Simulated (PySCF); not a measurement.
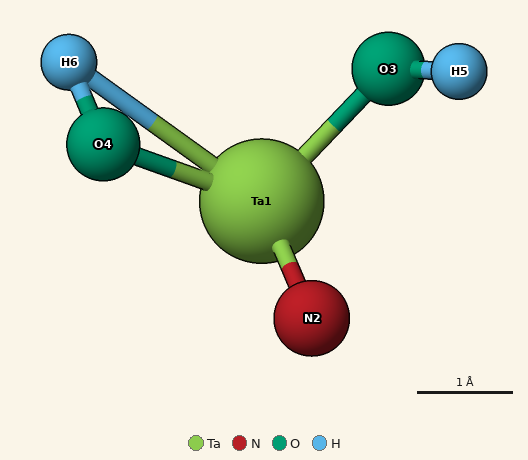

The structure as given in the input (ball-and-stick view, seen at a tilt; atoms are numbered from 1 in the order of the input). Sticks mark near contacts. Bond lengths as drawn: H–O 0.97 Å, H–Ta 2.57 Å, N–Ta 1.71 Å and O–Ta 1.93 to 1.95 Å.

**Single-point calculation of TaNH2O2**

TaNH2O2, computed with RKS-m06/lanl2dz (PySCF 2.14.0).

Some settings of this run were made unusual or wrong on purpose.

**Input file**
```python
from pyscf import gto, dft

mol = gto.M(
    atom='Ta 0.0248 -0.0135 -0.1528; N 1.6206 0.0448 0.4539; O -0.8218 1.6153 0.4514; O -0.7421 -1.5498 0.7726; H -0.3936 2.2491 1.042; H -1.7057 -1.6416 0.8164',
    basis='lanl2dz',
    ecp={'Ta': 'lanl2dz'},
    charge=0,
    spin=0,
    verbose=3,
)
mf = dft.RKS(mol, xc='m06')
mf.grids.atom_grid = (20, 50)
mf.level_shift = 0.3
mf.kernel()
mf.dip_moment()
print('orbital energies (hartree):', mf.mo_energy[..., max(0, mol.nelec[1]-3):mol.nelec[0]+3].round(4))
```

Run as:
```bash
OMP_NUM_THREADS=1 python input.py
```

**Log**
```
converged SCF energy = -264.088945652983
Dipole moment(X, Y, Z, Debye): -3.47444,  0.88693, -4.14938
orbital energies (hartree): [-0.2862 -0.2647 -0.2584 -0.1209 -0.0544 -0.0288]
```

**Outcome**

| quantity | value |
| --- | --- |
| outcome | converged |
| SCF energy | −264.088946 hartree |
| dipole moment | 5.48 D |
| hardware | 1 CPU thread, shared host |
| wall time | 4.2 s |

Some settings of this run were drawn to be unusual or wrong. It converged; results that depend on the unusual settings are not reference values.

Hardware used: one thread of Arm Neoverse N1. The machine was shared with other jobs.
